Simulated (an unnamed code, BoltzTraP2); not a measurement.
# Band extrema and thermoelectric coefficients of Rb3TeF (invented, antiperovskite type)

Aim: where do the bands of Rb3TeF (invented, antiperovskite type) have their extrema, how heavy are electrons and holes, and what Seebeck coefficient follows?

Calculated with the unnamed code; DFT PBEsol, scalar-relativistic, plane waves, PAW.

### Step 1. The starting structure

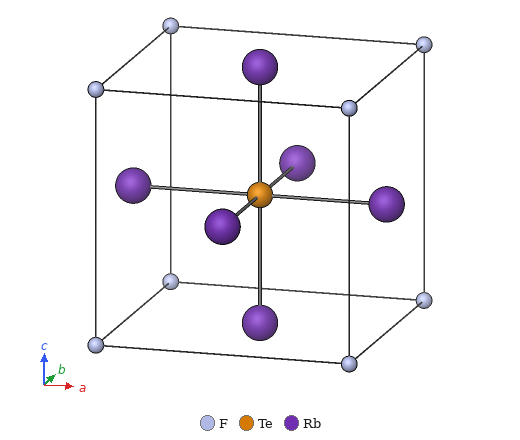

The starting structure, seen slightly off an axis (fluorine light blue, tellurium orange, rubidium purple). Some periodic images of atoms are drawn too.

### Step 2. A first look on a coarse mesh

A cheap first run: it tells metal from semiconductor and sets the mesh and the occupations of what follows.

Input file input.yaml:

```yaml
crystal:
  lattice:
    - [7.46, 0.0, 0.0]
    - [0.0, 7.46, 0.0]
    - [0.0, 0.0, 7.46]
  atoms:
    - { symbol: F, position: [0.0, 0.0, 0.0] }
    - { symbol: Te, position: [0.5, 0.5, 0.5] }
    - { symbol: Rb, position: [0.5, 0.5, 0.0] }
    - { symbol: Rb, position: [0.5, 0.0, 0.5] }
    - { symbol: Rb, position: [0.0, 0.5, 0.5] }
kpoints:
  mp_grid: { grid: [4, 4, 4] }
hamiltonian:
  xc: pbesol
scf:
  occupations: { method: gaussian, width: 0.1 }
output:
  forces: true
  stress: true
  eigenvalues: true
```

On the command line:

```console
$ dft run input.yaml --threads 4 --pin off --max-ram 9216MiB --backend cpu --events-out ev --progress --plain --runs-dir out
```

Numbers of over 12 decimals in the logs are rounded to 6 here.

Log:

```text
Engine: dft, x86_64-unknown-linux-gnu
Pseudopotentials: kind: paw
Pseudopotential: F, paw, valence charge 7, recommended cutoff 420 eV (normal), F.paw
Pseudopotential: Te, paw, valence charge 16, recommended cutoff 420 eV (normal), Te.paw
Pseudopotential: Rb, paw, valence charge 9, recommended cutoff 420 eV (normal), Rb.paw
Functional definition: PBEsol
  exchange = pbesol_x
  correlation = pbesol_c
Crystal: 5 atoms, lattice volume = 415.161 Å³
Basis set: ecut = 420 eV, 8217 PW (Γ), exchange–correlation on 100×100×100 points (8 copies of the dense FFT grid, shifted against one another)
Bands: 30, of which v1, the nominal top of the filled ones, is band 25 counted from 1 (24 counted from 0)
Symmetry: 48 space group operations
Space group: Pm-3m (ITA 221), of the structure as read, at distance tolerance 7.5e-5 Å
k-points: 10 of 64
Non-local potential: F, projectors of the file, l = 0: 2, l = 1: 2, l = 2: 1
Non-local potential: Te, projectors of the file, l = 0: 2, l = 1: 2, l = 2: 2, l = 3: 2
Non-local potential: Rb, projectors of the file, l = 0: 3, l = 1: 2, l = 2: 2
PAW form: soft (Blöchl's): semilocal exchange-correlation on the pseudo side does not see the compensation charge
PAW frozen core: F, regenerated for the run's functional, and the local potential with it (the file was generated under x = pbe(κ = 0.804, μ = 0.219515), c = pbe(β = 0.066725))
PAW frozen core: Te, regenerated for the run's functional, and the local potential with it (the file was generated under x = pbe(κ = 0.804, μ = 0.219515), c = pbe(β = 0.066725))
PAW frozen core: Rb, regenerated for the run's functional, and the local potential with it (the file was generated under x = pbe(κ = 0.804, μ = 0.219515), c = pbe(β = 0.066725))
PAW one-centre angular grid: F, 110 points (default); XC on 64 Gauss nodes
PAW one-centre angular grid: Te, 590 points (default); XC on 64 Gauss nodes
PAW one-centre angular grid: Rb, 110 points (default); XC on 64 Gauss nodes
Initial density: superposition of atomic densities (neutral atoms: chi_scale 0, normalization atom), corrected by the library's trained network
Initial wavefunctions: pseudopotential atomic-orbital guess
Functional: x = pbesol(κ = 0.804, μ = 0.123457), c = pbesol(β = 0.046)
SCF iter   1: F=—  HF=-17357.300529 eV  |F-HF|=—  |Δ(HF+E_count)|=         —  Δρ=2.85e-2  dr2=5.30e0  ethr=1.77e-3  ⟨swp⟩=8.8  Hψ=1410  notcnv=0
preconditioner: auto → Resta (q_TF=auto, 1.917 Å⁻¹)  ε∞=1.9  [insulator: Δε(μ)=1.196 eV  Ē_g=10.888 eV  σ=0.100 eV  W_gap=1.00  n_scr=56 (ndim 8)  ℏωp=10.3 eV  f_vac=0.422  D(μ)=0.00/eV (n_scr^D=0)  ε∞_Penn≈1.9]
SCF iter   2: F=—  HF=-17355.583343 eV  |F-HF|=—  |Δ(HF+E_count)|=    1.72e0  Δρ=2.18e-2  dr2=1.14e0  ethr=1.77e-3  ⟨swp⟩=4.0  Hψ=697  notcnv=0  defer=10
SCF iter   3: F=—  HF=-17355.333847 eV  |F-HF|=—  |Δ(HF+E_count)|=   2.49e-1  Δρ=4.40e-3  dr2=3.94e-1  ethr=1.77e-3  ⟨swp⟩=2.1  Hψ=577  notcnv=0
automatic band count: iteration 3 solves 29 bands in place of 30: the levels show a gap, and the empty bands left out lie too high to hold charge; the band table lists the bands solved (type scf.n_extra_bands for more)
SCF iter   4: F=—  HF=-17355.208658 eV  |F-HF|=—  |Δ(HF+E_count)|=   1.25e-1  Δρ=5.22e-3  dr2=9.14e-2  ethr=7.89e-4  ⟨swp⟩=4.1  Hψ=503  notcnv=0
SCF iter   5: F=—  HF=-17355.212207 eV  |F-HF|=—  |Δ(HF+E_count)|=   3.55e-3  Δρ=2.22e-3  dr2=4.49e-2  ethr=1.83e-4  ⟨swp⟩=2.0  Hψ=507  notcnv=0
SCF iter   6: F=—  HF=-17355.211249 eV  |F-HF|=—  |Δ(HF+E_count)|=   9.58e-4  Δρ=2.50e-3  dr2=4.31e-2  ethr=8.98e-5  ⟨swp⟩=1.0  Hψ=362  notcnv=0
SCF iter   7: F=—  HF=-17355.201740 eV  |F-HF|=—  |Δ(HF+E_count)|=   9.51e-3  Δρ=8.84e-4  dr2=5.19e-3  ethr=8.62e-5  ⟨swp⟩=2.0  Hψ=351  notcnv=0
SCF iter   8: F=—  HF=-17355.200479 eV  |F-HF|=—  |Δ(HF+E_count)|=   1.26e-3  Δρ=3.24e-5  dr2=5.14e-6  ethr=1.04e-5  ⟨swp⟩=2.0  Hψ=400  notcnv=0
SCF iter   9: F=—  HF=-17355.200261 eV  |F-HF|=—  |Δ(HF+E_count)|=   2.18e-4  Δρ=2.71e-5  dr2=3.14e-6  ethr=1.03e-8  ⟨swp⟩=2.4  Hψ=555  notcnv=0
SCF iter  10: F=—  HF=-17355.200262 eV  |F-HF|=—  |Δ(HF+E_count)|=   9.96e-7  Δρ=7.71e-6  dr2=4.03e-7  ethr=6.28e-9  ⟨swp⟩=2.0  Hψ=344  notcnv=0
SCF iter  11: F=-17355.200263 eV  HF=-17355.200263 eV  |F-HF|=1.27e-8  |Δ(HF+E_count)|=   1.97e-7  Δρ=1.17e-6  dr2=1.40e-8  ethr=2.00e-10  ⟨swp⟩=10.3  Hψ=1528  notcnv=0
SCF 1 converged in 11 iterations: F = -17355.200263 eV  dr2 = 1.40e-8
  greatest PAW one-centre occupation: 0.998 electrons in one spin orbital (limit 2), on the Te atom at site 1 (counted from 0), in its partial waves of l = 2
SCF converged after 11 iterations
Free energy (F): -17355.200263 eV
Harris-Foulkes:  -17355.200263 eV  (|F-HF|=1.27e-8)
Internal energy: -17355.200263 eV  (E = F + TS)
E sigma→0 (E₀):  -17355.200263 eV
Fermi energy:    0.580597 eV
--- Per-component energies (eV) ---
  E_band       = -790.373574
  E_kinetic    = 959.669267
  E_local      = -5716.063816  (includes V_loc(G=0)·N_el)
  E_nonlocal   = 289.518902
  E_hartree    = 2424.345710
  E_xc         = -587.813462
  E_vxc        = -611.542314  (∫ρ·V_xc dr)
  E_paw        = -12485.926087  (= ΣΔE_a)
  E_vpaw       = -560.645018  (= ΣTr[D̂ρ^β])
  E_aug_tail   = 0.001801  (compensation charges beyond the density's cutoff)
  E_ewald      = -2239.720849
  E_core_change = 0.788270  (= ΣΔE_core)
  E_smearing   = -0.000000  (= −TS)
  E_closure    = -0.000000  (closes the sum)
  Σ components = -17355.200263   (vs F -17355.200263, Δ=0.00e0)
--- Forces (eV/Å), atoms counted from 1 ---
  atom   1  F     -0.00000000     0.00000000    -0.00000000
  atom   2  Te     0.00000000    -0.00000000     0.00000000
  atom   3  Rb    -0.00000000    -0.00000000     0.00000000
  atom   4  Rb    -0.00000000     0.00000000     0.00000000
  atom   5  Rb     0.00000000     0.00000000    -0.00000000
  max |Σ_I F_I| component: 6.22e-29 eV/Å
--- Stress (GPa, compression-positive) ---
       -1.195922      -0.000000       0.000000
        0.000000      -1.195922       0.000000
        0.000000       0.000000      -1.195922
  P = ⅓ Tr σ = -1.1959 GPa (-11.959 kbar)
--- Band table (eV; the first three rows and the last of 10) ---
  k-point 0: bands = [... 21 lower, -0.5881, -0.0912, -0.0912, -0.0912, 1.2212, 3.0813, 3.0813, 3.5826]
  k-point 1: bands = [... 21 lower, -0.6000, -0.1082, -0.0936, -0.0936, 1.4949, 2.9359, 3.2957, 3.6206]
  k-point 2: bands = [... 21 lower, -0.6119, -0.1217, -0.0962, -0.0962, 1.8957, 2.4998, 3.6545, 3.6545]
  k-point 9: bands = [... 21 lower, -1.0746, -0.1057, -0.1057, -0.1057, 3.3604, 3.3604, 3.3604, 3.4778]
```

Run time: 1.2 s. Hardware: 4 threads of AMD EPYC 9R45, shared host; peak memory 0.77 GiB.

In the SCF lines HF is the Harris–Foulkes energy and dr2 the Hartree energy of the density residual, in eV; the loop may stop once dr2 is under the threshold and the program's other checks hold. Hψ counts applications of the Hamiltonian.

Numbers from this step:

```yaml
free_energy: -17355.2003 eV
pressure: -1.196 GPa
energy_per_atom: -3471.0401 eV
volume_per_atom: 83.03 Å³
vbm_k: 0, 0, 0
cbm_k: 0, 0, 0
gap_on_the_ground_state_mesh: 1.312 eV
direct_gap_on_the_ground_state_mesh: 1.312 eV
```

The cell starts stretched (-1.2 GPa), and the mesh shows a gap of 1.31 eV.

### Step 3. Relaxing the structure

Band edges move by tens of meV for each per cent of volume, so cell and ions are relaxed before anything is read from the bands.

input.yaml, the sections that differ from step 2:

```yaml
scf:
  occupations: { method: gaussian, width: 0.02 }
output:
  forces: true
  stress: true
  eigenvalues: true
  write_density: true
  write_potential: true
  elf: true
  volumetric_format: npy
relax:
  adjacent_minimum: "off"
  f_tol: 0.005
  max_steps: 80
  cell: { stress_tol: 0.05 }
# crystal, kpoints, hamiltonian: as in step 2
```

Log:

```text
[...]
Crystal: 5 atoms, lattice volume = 415.161 Å³
Basis set: ecut = 420 eV, 8217 PW (Γ), exchange–correlation on 100×100×100 points (8 copies of the dense FFT grid, shifted against one another)
Bands: 30, of which v1, the nominal top of the filled ones, is band 25 counted from 1 (24 counted from 0)
Symmetry: 48 space group operations
[...]
k-points: 10 of 64
[...]
SCF iter   1: F=—  HF=-17357.300527 eV  |F-HF|=—  |Δ(HF+E_count)|=         —  Δρ=2.85e-2  dr2=5.30e0  ethr=1.77e-3  ⟨swp⟩=9.7  Hψ=1482  notcnv=0
[...]
SCF iter  11: F=-17355.200263 eV  HF=-17355.200263 eV  |F-HF|=1.05e-8  |Δ(HF+E_count)|=   1.96e-7  Δρ=1.31e-6  dr2=1.66e-8  ethr=2.00e-10  ⟨swp⟩=19.1  Hψ=2663  notcnv=0
SCF 1 converged in 11 iterations: F = -17355.200263 eV  dr2 = 1.66e-8
[...]
relax step   1: F+E_penalty+E_count = -17355.20026252 eV  Δ(F+E_penalty+E_count) = +0.000e0 eV  max|allowed force component| = 1.922e-29 eV/Å  Δτ_max = 0.0000 Å  P = -1.196 GPa  Ω = 415.161 Å³  (11 SCF iters, dr2 threshold 1.00e-7 eV, accepted)
Crystal: 5 atoms, lattice volume = 394.071 Å³
Basis set: ecut = 420 eV, 7809 PW (Γ), exchange–correlation on 100×100×100 points (8 copies of the dense FFT grid, shifted against one another)
[...]
iter 1 solved again at ethr=3.50e-4 eV; its pass at ethr=3.10e-3 eV (dr2=1.75e-1 eV) is discarded
[...]
SCF iter   9: F=-17355.354584 eV  HF=-17355.354584 eV  |F-HF|=1.02e-8  |Δ(HF+E_count)|=   9.26e-8  Δρ=7.64e-7  dr2=5.21e-9  ethr=1.00e-9  ⟨swp⟩=16.4  Hψ=2580  notcnv=0
SCF 2 converged in 9 iterations: F = -17355.354584 eV  dr2 = 5.21e-9
relax step   2: F+E_penalty+E_count = -17355.35458421 eV  Δ(F+E_penalty+E_count) = -1.543e-1 eV  max|allowed force component| = 5.327e-29 eV/Å  Δτ_max = 0.0000 Å  P = -1.072 GPa  Ω = 394.071 Å³  energy of the carried Pulay correction = +4.612e-3 eV  (9 SCF iters, dr2 threshold 5.00e-7 eV, accepted)
Crystal: 5 atoms, lattice volume = 338.289 Å³
Basis set: ecut = 420 eV, 6619 PW (Γ), exchange–correlation on 100×100×100 points (8 copies of the dense FFT grid, shifted against one another)
SCF iter   1: F=—  HF=-17355.989130 eV  |F-HF|=—  |Δ(HF+E_count)|=         —  Δρ=2.38e-2  dr2=2.59e0  ethr=3.10e-3  ⟨swp⟩=8.2  Hψ=1436  notcnv=0
[...]
SCF iter   8: F=-17355.649642 eV  HF=-17355.649642 eV  |F-HF|=7.72e-8  |Δ(HF+E_count)|=   1.00e-6  Δρ=3.70e-6  dr2=1.31e-7  ethr=9.10e-10  ⟨swp⟩=9.9  Hψ=2571  notcnv=0
SCF 3 converged in 8 iterations: F = -17355.649642 eV  dr2 = 1.31e-7
relax step   3: F+E_penalty+E_count = -17355.64964222 eV  Δ(F+E_penalty+E_count) = -2.951e-1 eV  max|allowed force component| = 1.348e-29 eV/Å  Δτ_max = 0.0000 Å  P = -0.452 GPa  Ω = 338.289 Å³  energy of the carried Pulay correction = +1.806e-2 eV  (8 SCF iters, dr2 threshold 5.00e-7 eV, accepted)
[...]
relax step   4: F+E_penalty+E_count = -17355.68328862 eV  Δ(F+E_penalty+E_count) = -3.365e-2 eV  max|allowed force component| = 1.133e-29 eV/Å  Δτ_max = 0.0000 Å  P = +0.260 GPa  Ω = 306.775 Å³  energy of the carried Pulay correction = +2.658e-2 eV  (9 SCF iters, dr2 threshold 5.00e-7 eV, accepted)
[...]
relax step   5: F+E_penalty+E_count = -17355.68779842 eV  Δ(F+E_penalty+E_count) = -4.510e-3 eV  max|allowed force component| = 6.832e-29 eV/Å  Δτ_max = 0.0000 Å  P = -0.029 GPa  Ω = 317.588 Å³  energy of the carried Pulay correction = +2.357e-2 eV  (7 SCF iters, dr2 threshold 1.69e-7 eV, accepted)
[...]
relax step   6: F+E_penalty+E_count = -17355.68151276 eV  Δ(F+E_penalty+E_count) = +6.286e-3 eV  max|allowed force component| = 4.013e-29 eV/Å  Δτ_max = 0.0000 Å  P = -0.073 GPa  Ω = 317.588 Å³  stress off target by 7.26e-2 GPa  SCF on the basis re-selected at this cell (its energy is not comparable with the rows above)  (7 SCF iters)
[...]
relax step   7: F+E_penalty+E_count = -17355.68294125 eV  Δ(F+E_penalty+E_count) = -1.428e-3 eV  max|allowed force component| = 4.013e-29 eV/Å  Δτ_max = 0.0000 Å  P = +0.000 GPa  Ω = 314.791 Å³  energy of the carried Pulay correction = +7.934e-4 eV  (7 SCF iters, dr2 threshold 1.32e-8 eV, accepted)
[...]
SCF iter   5: F=-17355.682252 eV  HF=-17355.682252 eV  |F-HF|=3.20e-10  |Δ(HF+E_count)|=   4.09e-9  Δρ=2.16e-7  dr2=4.26e-11  ethr=1.00e-12  ⟨swp⟩=6.3  Hψ=1882  notcnv=0
SCF 8 converged in 5 iterations: F = -17355.682252 eV  dr2 = 4.26e-11
relax step   8: F+E_penalty+E_count = -17355.68225229 eV  Δ(F+E_penalty+E_count) = +6.890e-4 eV  max|allowed force component| = 1.862e-29 eV/Å  Δτ_max = 0.0000 Å  P = -0.003 GPa  Ω = 314.791 Å³  stress off target by 3.38e-3 GPa  SCF on the basis re-selected at this cell (its energy is not comparable with the rows above)  (5 SCF iters)
[...]
WARN: The input density's exchange-correlation potential varies sharply where the density is thin. Do not read a vacuum level from v_tot or v_xc, or from such a field of the output density. On a cell that repeats whose density bears no net charge and no dipole along the vacuum's axis use v_es (v_loc + v_h of the components); under efield.dipole_correction with no amplitude use v_es + v_field, which holds any external [...]
SCF converged after 5 iterations
Free energy (F): -17355.682252 eV
[...]
Internal energy: -17355.682252 eV  (E = F + TS)
E sigma→0 (E₀):  -17355.682252 eV
Fermi energy:    1.485742 eV
[...]
--- Stress (GPa, compression-positive) ---
       -0.003376      -0.000000       0.000000
       -0.000000      -0.003376       0.000000
        0.000000       0.000000      -0.003376
  P = ⅓ Tr σ = -0.0034 GPa (-0.034 kbar)
--- Band table (eV; the first three rows and the last of 10) ---
  k-point 0: bands = [... 21 lower, 0.4659, 0.5934, 0.5934, 0.5934, 2.3778, 4.4237, 4.4237, 4.6127, ... 1 higher]
  k-point 1: bands = [... 21 lower, 0.4692, 0.4937, 0.5542, 0.5542, 2.7227, 4.3051, 4.6801, 4.7020, ... 1 higher]
  k-point 2: bands = [... 21 lower, 0.4805, 0.4805, 0.5083, 0.5083, 3.2937, 3.7366, 4.7581, 4.8812, ... 1 higher]
  k-point 9: bands = [... 21 lower, -0.3365, 0.4953, 0.4953, 0.4953, 4.7196, 4.7875, 4.7875, 4.7875, ... 1 higher]
--- Relaxed structure (6 steps of the walk, 6 accepted, 2 SCFs on fresh bases) ---
  F+E_penalty+E_count = -17355.68225229 eV   max|allowed force component| = 1.862e-29 eV/Å   (the final SCF, on the basis selected at the relaxed cell)
  cell:  # Å, volume = 314.7912 Å³
    - [6.802588, 0, 0]
    - [0, 6.802588, 0]
    - [0, 0, 6.802588]
  atoms:
    - { symbol: F, position: [0, 0, 0] }
    - { symbol: Te, position: [0.500000, 0.500000, 0.5] }
    - { symbol: Rb, position: [0.500000, 0.500000, 0] }
    - { symbol: Rb, position: [0.500000, 0, 0.5] }
    - { symbol: Rb, position: [0, 0.500000, 0.5] }
```

Elapsed: 8.2 s, on 4 threads; peak memory 0.83 GiB; 30 s of CPU time.

Step by step:

```csv
step,energy less that of the first step (eV),largest force component (eV/Å),pressure (GPa),volume (Å³)
1,0.0000,0.0000,-1.20,415.16
2,-0.1543,0.0000,-1.07,394.07
3,-0.4494,0.0000,-0.45,338.29
4,-0.4830,0.0000,0.26,306.77
5,-0.4875,0.0000,-0.03,317.59
6*,-0.4813,0.0000,-0.07,317.59
7,-0.4827,0.0000,0.00,314.79
8*,-0.4820,0.0000,0.00,314.79
```

Relaxation steps marked * repeat the geometry before them on a plane-wave basis chosen anew for their cell, so energy and pressure can jump there.

Forces are held to the 48 operations that the run works with; a distortion that breaks them can't arise in this run.

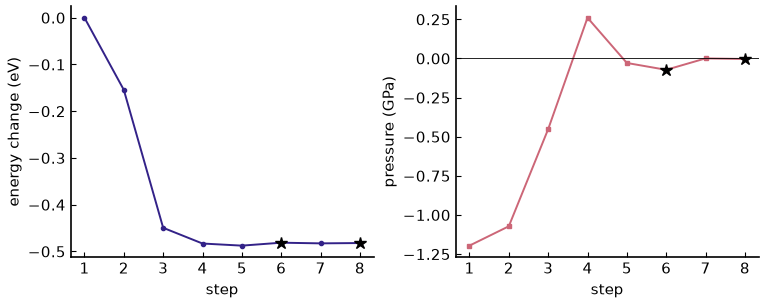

Energy and pressure along the relaxation. Stars mark steps on a basis chosen anew.

```csv
"conventional cell, symmetrised",before,after,change
a (Å),7.460,6.803,-8.8 %
b (Å),7.460,6.803,-8.8 %
c (Å),7.460,6.803,-8.8 %
volume (Å³/atom),83.03,62.96,-24.2 %
```

Final coordinates:

```
F Te Rb
1.0
     6.80259    0.00000    0.00000
     0.00000    6.80259    0.00000
     0.00000    0.00000    6.80259
F Te Rb
1 1 3
Direct
  0.00000 0.00000 0.00000
  0.50000 0.50000 0.50000
  0.50000 0.50000 0.00000
  0.50000 0.00000 0.50000
  0.00000 0.50000 0.50000
```

This step gave:

```
free energy                         : -17355.6823 eV
pressure                            : -0.003376 GPa
energy per atom                     : -3471.1365 eV
volume per atom                     : 62.96 Å³
gap on the ground-state mesh        : 1.784 eV
direct gap on the ground-state mesh : 1.784 eV
```

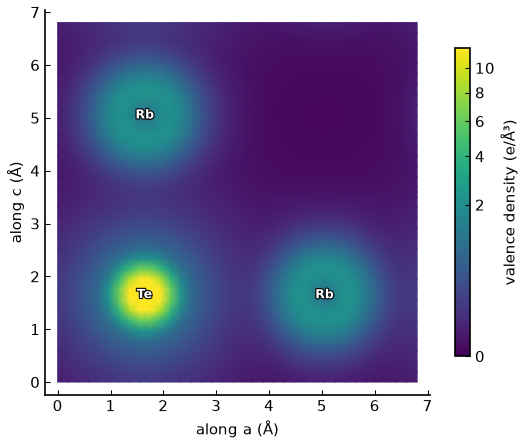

Valence density in the ac plane at fractional y = 0.500, with atoms of Te and Rb within 0.2 Å of it. It is the smooth field of the valence electrons, not physical close to the nuclei. The map starts off the cell's origin, so that atoms lie inside it. The colour scale is stretched toward low values.

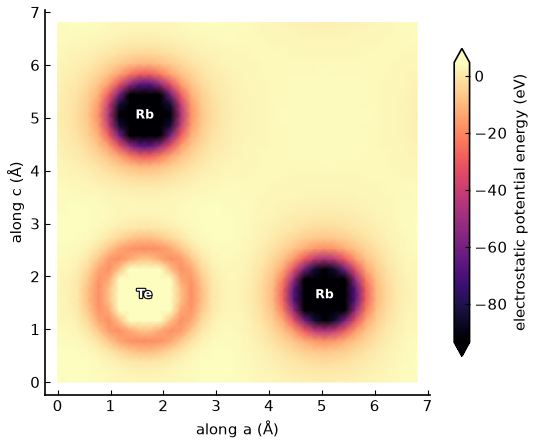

Electrostatic potential energy in the ac plane at fractional y = 0.500, with atoms of Te and Rb within 0.2 Å of it. With pseudopotentials it is smooth inside the atoms' cores, unlike the true potential. The map starts off the cell's origin, so that atoms lie inside it.

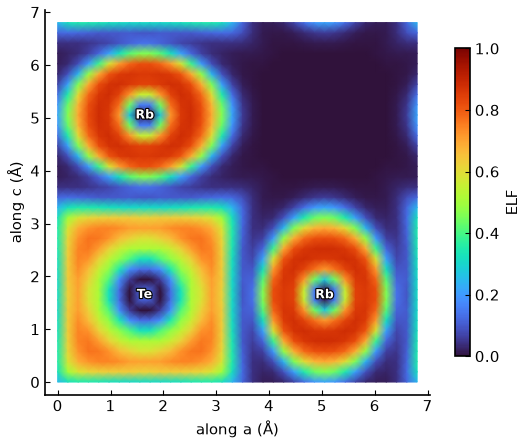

ELF in the ac plane at fractional y = 0.500, with atoms of Te and Rb within 0.2 Å of it. It is the smooth field of the valence electrons, not physical close to the nuclei. The map starts off the cell's origin, so that atoms lie inside it.

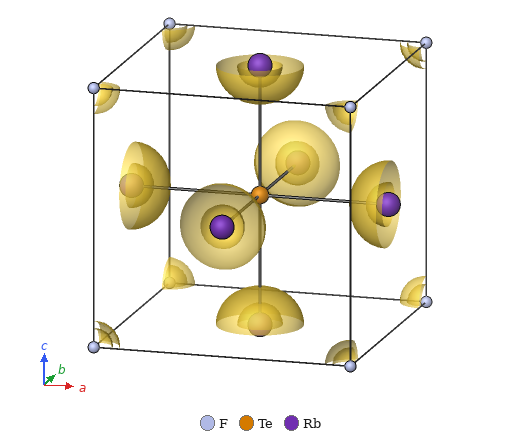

Surface of ELF = 0.8.

The relaxation ends with a pressure of 0.00 GPa.

### Step 4. Relaxation

This relaxation starts from the cell in which the run before ended, with a plane-wave basis chosen for that cell.

Changes to input.yaml since step 3:

```diff
@@ -2,5 +2,5 @@
   lattice:
-    - [7.46, 0.0, 0.0]
-    - [0.0, 7.46, 0.0]
-    - [0.0, 0.0, 7.46]
+    - [6.8025882654, 0.0, 0.0]
+    - [0.0, 6.8025882654, 0.0]
+    - [0.0, 0.0, 6.8025882654]
   atoms:
```

Log:

```text
[...]
Crystal: 5 atoms, lattice volume = 314.791 Å³
Basis set: ecut = 420 eV, 6187 PW (Γ), exchange–correlation on 96×96×96 points (8 copies of the dense FFT grid, shifted against one another)
Bands: 30, of which v1, the nominal top of the filled ones, is band 25 counted from 1 (24 counted from 0)
Symmetry: 48 space group operations
[...]
k-points: 10 of 64
[...]
--- Relaxed structure (1 steps of the walk, 1 accepted, 1 SCFs on fresh bases) ---
[...]
cell:  # Å, volume = 314.7912 Å³
    - [6.8025882654, 0.0, 0.0]
    - [0.0, 6.8025882654, 0.0]
    - [0.0, 0.0, 6.8025882654]
  atoms:
    - { symbol: F, position: [0.0, 0.0, 0.0] }
    - { symbol: Te, position: [0.5, 0.5, 0.5] }
    - { symbol: Rb, position: [0.5, 0.5, 0.0] }
    - { symbol: Rb, position: [0.5, 0.0, 0.5] }
    - { symbol: Rb, position: [0.0, 0.5, 0.5] }
[key lines of the parts left out:]
SCF converged after 6 iterations
Free energy (F): -17355.682252 eV
Fermi energy:    1.485749 eV
P = ⅓ Tr σ = -0.0034 GPa (-0.034 kbar)
```

It took 1.8 s on 4 threads; peak memory 0.71 GiB; 6.1 s of CPU time.

Little changed from the start: no atom moved by 0.005 Å and no cell edge by 0.1 %.

Numbers from this step:

```
pressure : -0.003384 GPa
```

(Part 1 of 3 ends here.)

[Launcher and loader lines and one remark on files are left out of these logs.]

[Logs are printed without paths, hosts, clocks, repeated set-up lines and the standing remarks that a program may print on its own settings, such as how far it seeks lower states.]

[Hosts, paths, dates, database ids (printed as entryN), source tags and the programs' standing remarks are cut or masked in the printed files.]
